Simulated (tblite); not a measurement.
# Geometry relaxation of C9H7BF2N2

The run: geometry relaxation of C9H7BF2N2, SMILES F[B-]1(F)n2cccc2C=C2C=CC=[N+]21. Method and program: GFN2-xTB geometry optimisation, gas phase (tblite 0.8.0).

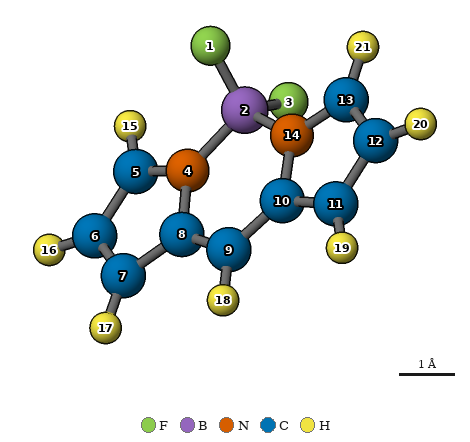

Figure 1. The starting structure (ball-and-stick view, seen at a tilt; atoms are numbered from 1 in the order of the input). Bond lengths as drawn: B–F 1.36 to 1.37 Å, B–N 1.55 to 1.56 Å, C–C 1.37 to 1.42 Å, C–H 1.07 to 1.08 Å and C–N 1.32 to 1.39 Å.

Input file:
```
{"job": {"kind": "relax", "xc": "GFN2-xTB", "basis": "xTB"}, "charge": 0, "multiplicity": 1}
F     -0.158500     2.558200    -0.144500
B     -0.098600     1.327800    -0.750800
F     -0.110700     1.449900    -2.108000
N     -1.282200     0.449400    -0.282200
C     -2.574800     0.691500    -0.427200
C     -3.346300    -0.341000     0.119500
C     -2.456800    -1.254900     0.637700
C     -1.149200    -0.756600     0.393900
C      0.093700    -1.286100     0.703600
C      1.245100    -0.611400     0.363500
C      2.606100    -0.943700     0.572700
C      3.353500     0.075100     0.035400
C      2.447700     1.010500    -0.488500
N      1.210700     0.598500    -0.306200
H     -2.905100     1.594400    -0.930000
H     -4.414900    -0.386500     0.143300
H     -2.679900    -2.175400     1.147100
H      0.155700    -2.232200     1.221700
H      2.956900    -1.824900     1.074400
H      4.430500     0.165200     0.019600
H      2.650300     1.942900    -0.996300
```

The first line tells a small driver script what to run in tblite; the rest is the geometry in Å.

Run as:
```bash
OMP_NUM_THREADS=2 python <driver script> task.json out
```

The program's output:
```
step      E/eV     max force
  0   -1075.66422    0.680
  1   -1075.67829    0.339
  2   -1075.68169    0.089
  3   -1075.68242    0.048
  4   -1075.68282    0.047
  5   -1075.68297    0.028
  6   -1075.68306    0.020
  7   -1075.68312    0.017
  8   -1075.68317    0.018
  9   -1075.68320    0.012
 10   -1075.68323    0.012
 11   -1075.68325    0.012
 12   -1075.68327    0.012
 13   -1075.68329    0.008
```

Trajectory as extended XYZ (Å, eV, eV/Å), 11 of the 14 frames kept, from step=0 to step=13:
```
21
Properties=species:S:1:pos:R:3:forces:R:3 step=0 energy=-1075.66422
F    -0.1585    2.5582   -0.1445   -0.0220   0.1120   0.0150
B    -0.0986    1.3278   -0.7508    0.1890  -0.1490   0.3210
F    -0.1107    1.4499   -2.1080   -0.0220   0.0670  -0.3390
N    -1.2822    0.4494   -0.2822    0.0800  -0.4310   0.3370
C    -2.5748    0.6915   -0.4272   -0.2310   0.5180  -0.3760
C    -3.3463   -0.3410    0.1195    0.2050  -0.0310   0.1090
C    -2.4568   -1.2549    0.6377    0.1340  -0.0650   0.0910
C    -1.1492   -0.7566    0.3939   -0.2950   0.0810  -0.1760
C     0.0937   -1.2861    0.7036   -0.3220  -0.0270   0.0310
C     1.2451   -0.6114    0.3635    0.3290   0.1430  -0.1600
C     2.6061   -0.9437    0.5727    0.0410  -0.0530   0.0880
C     3.3535    0.0751    0.0354    0.3810   0.0910   0.0290
C     2.4477    1.0105   -0.4885    0.3820   0.2820  -0.2590
N     1.2107    0.5985   -0.3062   -0.5680  -0.1190   0.1350
H    -2.9051    1.5944   -0.9300    0.0760  -0.3020   0.1690
H    -4.4149   -0.3865    0.1433   -0.0550   0.0020  -0.0390
H    -2.6799   -2.1754    1.1471    0.0220   0.0770  -0.0570
H     0.1557   -2.2322    1.2217    0.0020   0.0370  -0.0100
H     2.9569   -1.8249    1.0744   -0.0020   0.0030  -0.0300
H     4.4305    0.1652    0.0196   -0.2960  -0.0300  -0.0040
H     2.6503    1.9429   -0.9963   -0.0270  -0.2080   0.1250
21
Properties=species:S:1:pos:R:3:forces:R:3 step=1 energy=-1075.67829
F    -0.1588    2.5598   -0.1443   -0.0290   0.0470  -0.0050
B    -0.0960    1.3257   -0.7463    0.0810  -0.0970   0.1120
F    -0.1110    1.4509   -2.1128   -0.0290   0.0290  -0.0840
N    -1.2810    0.4433   -0.2774   -0.1990   0.0860   0.0170
C    -2.5781    0.6989   -0.4326    0.1780  -0.2450   0.0770
C    -3.3434   -0.3415    0.1211    0.0510   0.1210   0.0060
C    -2.4549   -1.2558    0.6390   -0.0570  -0.0050   0.0410
C    -1.1534   -0.7554    0.3914   -0.0060  -0.1240  -0.0210
C     0.0891   -1.2865    0.7041   -0.0030   0.1300  -0.0610
C     1.2498   -0.6094    0.3612   -0.1540  -0.0980  -0.0110
C     2.6067   -0.9445    0.5740    0.1390   0.1310  -0.0220
C     3.3590    0.0764    0.0358   -0.1930   0.1070  -0.0130
C     2.4531    1.0145   -0.4922   -0.1450  -0.2980   0.0720
N     1.2026    0.5968   -0.3042    0.2920   0.1120   0.0070
H    -2.9040    1.5901   -0.9276   -0.0380   0.0720  -0.0410
H    -4.4157   -0.3864    0.1428    0.0580  -0.0070  -0.0290
H    -2.6796   -2.1743    1.1462    0.0110   0.0130  -0.0190
H     0.1557   -2.2317    1.2216   -0.0190   0.0190  -0.0010
H     2.9568   -1.8248    1.0740    0.0090  -0.0380  -0.0030
H     4.4263    0.1648    0.0195    0.0220  -0.0050  -0.0050
H     2.6499    1.9400   -0.9946    0.0300   0.0490  -0.0200
21
Properties=species:S:1:pos:R:3:forces:R:3 step=3 energy=-1075.68242
F    -0.1596    2.5608   -0.1446   -0.0150  -0.0070  -0.0160
B    -0.0937    1.3233   -0.7435    0.0250  -0.0080   0.0050
F    -0.1118    1.4516   -2.1146   -0.0160   0.0000   0.0370
N    -1.2829    0.4441   -0.2760    0.0250  -0.0130   0.0300
C    -2.5761    0.6960   -0.4327    0.0080   0.0070  -0.0230
C    -3.3425   -0.3395    0.1221    0.0050   0.0190   0.0320
C    -2.4562   -1.2557    0.6401   -0.0310   0.0000   0.0220
C    -1.1547   -0.7582    0.3904   -0.0190  -0.0170  -0.0310
C     0.0883   -1.2843    0.7031   -0.0130  -0.0020  -0.0060
C     1.2483   -0.6110    0.3604    0.0290  -0.0050  -0.0180
C     2.6088   -0.9423    0.5742   -0.0070   0.0090   0.0240
C     3.3572    0.0787    0.0360    0.0000   0.0170   0.0170
C     2.4516    1.0110   -0.4928    0.0180   0.0000  -0.0390
N     1.2061    0.5981   -0.3032   -0.0230  -0.0110   0.0240
H    -2.9045    1.5904   -0.9278   -0.0030  -0.0170   0.0050
H    -4.4139   -0.3865    0.1418    0.0250   0.0040  -0.0260
H    -2.6794   -2.1742    1.1458   -0.0070  -0.0140   0.0000
H     0.1551   -2.2304    1.2212   -0.0180   0.0420  -0.0160
H     2.9571   -1.8254    1.0736    0.0100   0.0060  -0.0210
H     4.4256    0.1647    0.0193   -0.0060   0.0070  -0.0080
H     2.6504    1.9395   -0.9941    0.0120  -0.0160   0.0090
21
Properties=species:S:1:pos:R:3:forces:R:3 step=4 energy=-1075.68282
F    -0.1602    2.5609   -0.1450   -0.0090  -0.0140  -0.0120
B    -0.0925    1.3225   -0.7426   -0.0010   0.0110  -0.0070
F    -0.1124    1.4518   -2.1141   -0.0100  -0.0080   0.0450
N    -1.2826    0.4440   -0.2749    0.0180  -0.0160   0.0050
C    -2.5755    0.6955   -0.4333    0.0090   0.0230  -0.0090
C    -3.3423   -0.3385    0.1232    0.0060   0.0080   0.0170
C    -2.4572   -1.2556    0.6408   -0.0040  -0.0010   0.0110
C    -1.1556   -0.7593    0.3894    0.0020   0.0000  -0.0100
C     0.0877   -1.2838    0.7027    0.0000   0.0010  -0.0140
C     1.2487   -0.6115    0.3597    0.0080   0.0030   0.0000
C     2.6091   -0.9416    0.5749   -0.0150  -0.0080   0.0200
C     3.3569    0.0797    0.0365    0.0220  -0.0040   0.0140
C     2.4517    1.0103   -0.4940    0.0100   0.0100  -0.0160
N     1.2063    0.5981   -0.3024   -0.0240  -0.0120   0.0000
H    -2.9046    1.5900   -0.9277    0.0010  -0.0150   0.0020
H    -4.4128   -0.3864    0.1409   -0.0060   0.0080  -0.0220
H    -2.6795   -2.1745    1.1457   -0.0150  -0.0200   0.0060
H     0.1545   -2.2291    1.2207   -0.0140   0.0150  -0.0030
H     2.9574   -1.8254    1.0730    0.0120   0.0080  -0.0170
H     4.4253    0.1648    0.0190   -0.0010   0.0100  -0.0070
H     2.6509    1.9389   -0.9938    0.0130   0.0010  -0.0050
21
Properties=species:S:1:pos:R:3:forces:R:3 step=5 energy=-1075.68297
F    -0.1606    2.5607   -0.1454   -0.0070  -0.0070  -0.0040
B    -0.0920    1.3224   -0.7424   -0.0110   0.0070   0.0010
F    -0.1129    1.4517   -2.1132   -0.0080  -0.0090   0.0250
N    -1.2822    0.4438   -0.2744    0.0060  -0.0130  -0.0070
C    -2.5750    0.6956   -0.4336    0.0080   0.0120   0.0080
C    -3.3421   -0.3380    0.1239    0.0050   0.0070   0.0060
C    -2.4577   -1.2556    0.6413    0.0080  -0.0070   0.0080
C    -1.1558   -0.7599    0.3888    0.0030   0.0080   0.0000
C     0.0876   -1.2835    0.7022   -0.0010  -0.0110  -0.0080
C     1.2488   -0.6118    0.3595    0.0080   0.0120   0.0040
C     2.6090   -0.9414    0.5755   -0.0060   0.0040   0.0060
C     3.3570    0.0800    0.0369   -0.0030  -0.0110   0.0090
C     2.4517    1.0101   -0.4947    0.0090   0.0000   0.0030
N     1.2062    0.5980   -0.3021   -0.0080  -0.0060  -0.0120
H    -2.9047    1.5897   -0.9277    0.0020  -0.0060  -0.0030
H    -4.4124   -0.3862    0.1402   -0.0130   0.0100  -0.0180
H    -2.6798   -2.1750    1.1458   -0.0150  -0.0120   0.0030
H     0.1540   -2.2283    1.2205   -0.0120   0.0040   0.0010
H     2.9577   -1.8253    1.0725    0.0130   0.0000  -0.0090
H     4.4251    0.1651    0.0188    0.0090   0.0110  -0.0050
H     2.6513    1.9387   -0.9937    0.0110   0.0070  -0.0100
21
Properties=species:S:1:pos:R:3:forces:R:3 step=6 energy=-1075.68306
F    -0.1609    2.5605   -0.1457   -0.0060   0.0020   0.0040
B    -0.0919    1.3223   -0.7421   -0.0110  -0.0020   0.0100
F    -0.1133    1.4515   -2.1122   -0.0070  -0.0070   0.0010
N    -1.2819    0.4435   -0.2743   -0.0040  -0.0070  -0.0100
C    -2.5746    0.6957   -0.4336    0.0040   0.0020   0.0150
C    -3.3419   -0.3375    0.1245    0.0030   0.0000   0.0020
C    -2.4579   -1.2557    0.6418    0.0050  -0.0030   0.0030
C    -1.1560   -0.7601    0.3885    0.0060   0.0030   0.0080
C     0.0875   -1.2835    0.7018    0.0050  -0.0030  -0.0080
C     1.2490   -0.6117    0.3594   -0.0100   0.0060   0.0080
C     2.6089   -0.9411    0.5759    0.0020  -0.0050   0.0050
C     3.3570    0.0800    0.0373    0.0060   0.0000  -0.0010
C     2.4519    1.0099   -0.4951    0.0020   0.0010   0.0090
N     1.2061    0.5979   -0.3021    0.0080   0.0030  -0.0160
H    -2.9047    1.5894   -0.9277    0.0030   0.0000  -0.0050
H    -4.4124   -0.3859    0.1394   -0.0080   0.0110  -0.0150
H    -2.6803   -2.1755    1.1459   -0.0130  -0.0040   0.0000
H     0.1535   -2.2278    1.2203   -0.0080  -0.0080   0.0060
H     2.9582   -1.8253    1.0720    0.0110  -0.0010  -0.0060
H     4.4252    0.1654    0.0186    0.0030   0.0080  -0.0020
H     2.6517    1.9387   -0.9939    0.0090   0.0020  -0.0090
21
Properties=species:S:1:pos:R:3:forces:R:3 step=8 energy=-1075.68317
F    -0.1617    2.5604   -0.1457   -0.0050   0.0050   0.0110
B    -0.0924    1.3222   -0.7414   -0.0010  -0.0050   0.0030
F    -0.1141    1.4509   -2.1112   -0.0060  -0.0030  -0.0170
N    -1.2816    0.4429   -0.2746   -0.0070   0.0010   0.0020
C    -2.5741    0.6960   -0.4329   -0.0060  -0.0070   0.0100
C    -3.3416   -0.3371    0.1252   -0.0030  -0.0030  -0.0020
C    -2.4579   -1.2559    0.6424   -0.0050   0.0010  -0.0020
C    -1.1559   -0.7603    0.3887   -0.0030  -0.0050   0.0070
C     0.0875   -1.2838    0.7010    0.0040  -0.0030   0.0050
C     1.2489   -0.6113    0.3597   -0.0010  -0.0010   0.0010
C     2.6089   -0.9409    0.5766    0.0090   0.0000  -0.0030
C     3.3572    0.0800    0.0378    0.0020   0.0080  -0.0060
C     2.4523    1.0100   -0.4951    0.0000   0.0030   0.0050
N     1.2064    0.5978   -0.3029    0.0100   0.0050  -0.0010
H    -2.9045    1.5890   -0.9280    0.0050   0.0020  -0.0020
H    -4.4126   -0.3849    0.1377    0.0050   0.0090  -0.0070
H    -2.6815   -2.1762    1.1459   -0.0060   0.0080  -0.0050
H     0.1525   -2.2276    1.2205   -0.0020  -0.0090   0.0040
H     2.9593   -1.8253    1.0712    0.0050  -0.0020  -0.0010
H     4.4255    0.1662    0.0182   -0.0010   0.0030   0.0010
H     2.6527    1.9387   -0.9945    0.0050  -0.0060  -0.0040
21
Properties=species:S:1:pos:R:3:forces:R:3 step=9 energy=-1075.68320
F    -0.1621    2.5605   -0.1455   -0.0050  -0.0010   0.0080
B    -0.0926    1.3220   -0.7411    0.0020  -0.0010  -0.0050
F    -0.1146    1.4506   -2.1112   -0.0060  -0.0010  -0.0100
N    -1.2817    0.4426   -0.2747   -0.0030   0.0020   0.0090
C    -2.5741    0.6961   -0.4324   -0.0060  -0.0020   0.0010
C    -3.3416   -0.3370    0.1255   -0.0050  -0.0030  -0.0030
C    -2.4580   -1.2560    0.6426   -0.0070   0.0020  -0.0030
C    -1.1559   -0.7605    0.3889   -0.0020  -0.0070   0.0040
C     0.0877   -1.2840    0.7008    0.0000   0.0000   0.0080
C     1.2489   -0.6111    0.3599    0.0060  -0.0050  -0.0010
C     2.6090   -0.9408    0.5767    0.0070   0.0040  -0.0060
C     3.3574    0.0801    0.0378    0.0010   0.0050  -0.0030
C     2.4525    1.0101   -0.4950    0.0000   0.0040   0.0000
N     1.2066    0.5979   -0.3032    0.0020   0.0020   0.0070
H    -2.9043    1.5889   -0.9282    0.0060   0.0000   0.0010
H    -4.4126   -0.3843    0.1369    0.0050   0.0060  -0.0040
H    -2.6821   -2.1762    1.1458   -0.0040   0.0070  -0.0040
H     0.1521   -2.2277    1.2207    0.0020  -0.0060   0.0020
H     2.9599   -1.8254    1.0708    0.0030  -0.0010   0.0000
H     4.4256    0.1666    0.0181    0.0000   0.0020   0.0020
H     2.6532    1.9385   -0.9948    0.0040  -0.0060  -0.0030
21
Properties=species:S:1:pos:R:3:forces:R:3 step=10 energy=-1075.68323
F    -0.1625    2.5605   -0.1451   -0.0040  -0.0070   0.0040
B    -0.0928    1.3219   -0.7410    0.0030   0.0020  -0.0090
F    -0.1151    1.4504   -2.1114   -0.0050  -0.0010  -0.0020
N    -1.2818    0.4424   -0.2746    0.0010   0.0020   0.0120
C    -2.5742    0.6961   -0.4320    0.0000  -0.0010  -0.0040
C    -3.3417   -0.3370    0.1256   -0.0030   0.0000  -0.0040
C    -2.4582   -1.2561    0.6427   -0.0060   0.0010  -0.0030
C    -1.1560   -0.7607    0.3891   -0.0040  -0.0030   0.0010
C     0.0877   -1.2841    0.7008    0.0020   0.0000   0.0100
C     1.2491   -0.6111    0.3599    0.0050  -0.0060  -0.0030
C     2.6093   -0.9407    0.5767    0.0040  -0.0020  -0.0040
C     3.3575    0.0803    0.0378    0.0040   0.0050  -0.0020
C     2.4527    1.0103   -0.4949   -0.0010   0.0020  -0.0020
N     1.2068    0.5979   -0.3033   -0.0040   0.0000   0.0100
H    -2.9040    1.5888   -0.9283    0.0040   0.0000   0.0020
H    -4.4126   -0.3838    0.1363   -0.0010   0.0030  -0.0010
H    -2.6826   -2.1762    1.1457   -0.0040   0.0030  -0.0020
H     0.1518   -2.2280    1.2209    0.0040  -0.0020   0.0000
H     2.9604   -1.8255    1.0706    0.0010   0.0030  -0.0020
H     4.4257    0.1669    0.0181    0.0010   0.0020   0.0020
H     2.6537    1.9383   -0.9951    0.0030  -0.0030  -0.0030
21
Properties=species:S:1:pos:R:3:forces:R:3 step=12 energy=-1075.68327
F    -0.1633    2.5600   -0.1445   -0.0010  -0.0080  -0.0030
B    -0.0929    1.3218   -0.7412   -0.0010  -0.0010  -0.0010
F    -0.1161    1.4499   -2.1117   -0.0030   0.0000   0.0080
N    -1.2819    0.4422   -0.2738    0.0050   0.0010   0.0050
C    -2.5742    0.6960   -0.4317    0.0090   0.0020  -0.0070
C    -3.3420   -0.3369    0.1255    0.0010   0.0030  -0.0060
C    -2.4587   -1.2561    0.6427    0.0000   0.0000  -0.0020
C    -1.1561   -0.7611    0.3896   -0.0010   0.0040   0.0010
C     0.0879   -1.2843    0.7014    0.0000   0.0010   0.0050
C     1.2494   -0.6114    0.3600    0.0000  -0.0010  -0.0010
C     2.6099   -0.9405    0.5765   -0.0030  -0.0030  -0.0020
C     3.3578    0.0808    0.0377    0.0020  -0.0010   0.0010
C     2.4528    1.0105   -0.4948   -0.0030  -0.0020  -0.0020
N     1.2069    0.5981   -0.3030   -0.0050  -0.0020   0.0040
H    -2.9034    1.5887   -0.9283    0.0020   0.0020   0.0020
H    -4.4127   -0.3827    0.1352   -0.0080  -0.0010   0.0020
H    -2.6837   -2.1760    1.1454   -0.0050  -0.0030   0.0020
H     0.1516   -2.2285    1.2212    0.0060   0.0020  -0.0020
H     2.9612   -1.8254    1.0701    0.0010   0.0040  -0.0020
H     4.4259    0.1676    0.0182    0.0030   0.0020   0.0020
H     2.6546    1.9379   -0.9958   -0.0010   0.0010  -0.0030
21
Properties=species:S:1:pos:R:3:forces:R:3 step=13 energy=-1075.68329
F    -0.1636    2.5597   -0.1443    0.0000  -0.0030  -0.0030
B    -0.0929    1.3217   -0.7413   -0.0020  -0.0040   0.0050
F    -0.1165    1.4498   -2.1117   -0.0010   0.0000   0.0070
N    -1.2818    0.4422   -0.2733    0.0050  -0.0010   0.0010
C    -2.5740    0.6960   -0.4317    0.0060   0.0020  -0.0050
C    -3.3421   -0.3368    0.1253    0.0010   0.0020  -0.0060
C    -2.4590   -1.2560    0.6426    0.0000  -0.0010  -0.0010
C    -1.1562   -0.7613    0.3898    0.0030   0.0030   0.0040
C     0.0879   -1.2843    0.7017   -0.0020   0.0020   0.0010
C     1.2496   -0.6115    0.3599   -0.0040   0.0010   0.0010
C     2.6101   -0.9405    0.5763   -0.0020  -0.0010  -0.0020
C     3.3580    0.0810    0.0377   -0.0010  -0.0020   0.0000
C     2.4527    1.0106   -0.4949   -0.0010  -0.0020  -0.0010
N     1.2069    0.5981   -0.3027   -0.0020  -0.0010  -0.0010
H    -2.9031    1.5887   -0.9283    0.0020   0.0030   0.0010
H    -4.4129   -0.3823    0.1348   -0.0050  -0.0010   0.0020
H    -2.6842   -2.1759    1.1453   -0.0040  -0.0020   0.0010
H     0.1517   -2.2286    1.2212    0.0060   0.0010  -0.0010
H     2.9615   -1.8253    1.0699    0.0020   0.0020  -0.0010
H     4.4261    0.1679    0.0182    0.0020   0.0020   0.0010
H     2.6549    1.9378   -0.9961   -0.0030   0.0010  -0.0020
```

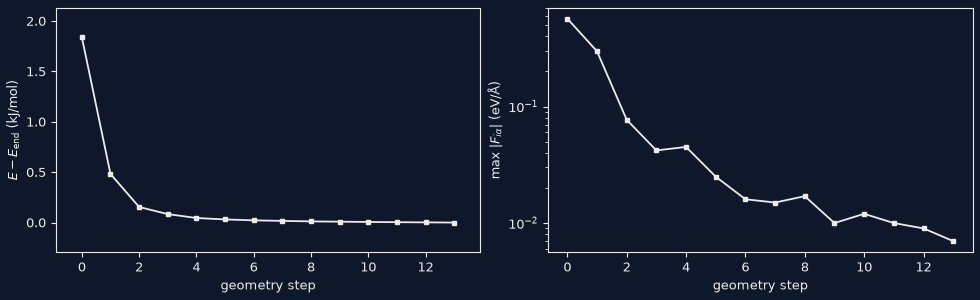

Figure 2. Progress of the relaxation, step by step (steps are counted from 0). The energy falls by 1.84 kJ/mol in 13 geometry steps. The largest force component goes from 0.57 to 0.007 eV/Å. The largest move after the best rigid fit is that of B2, 0.013 Å. By element the largest moves are B 0.013 Å, N 0.011 Å, H 0.010 Å, C 0.009 Å, F 0.007 Å. Among the contacts that change: B2–F3 1.363 → 1.377 Å, B2–N14 1.563 → 1.551 Å, C13–N14 1.316 → 1.326 Å, N4–C8 1.389 → 1.380 Å. (Atoms are counted from 1 in the order of the input.)

Results in brief:

- outcome: converged
- total energy: −1075.6833 eV
- hardware: 2 CPU threads, shared host
- peak memory: 0.18 GiB

The GFN2-xTB geometry optimisation behind this (21 atoms in its input) needed 0.16 s of wall time on 2 threads of Intel Xeon Platinum 8488C. The machine was shared with other jobs, which can slow a run.
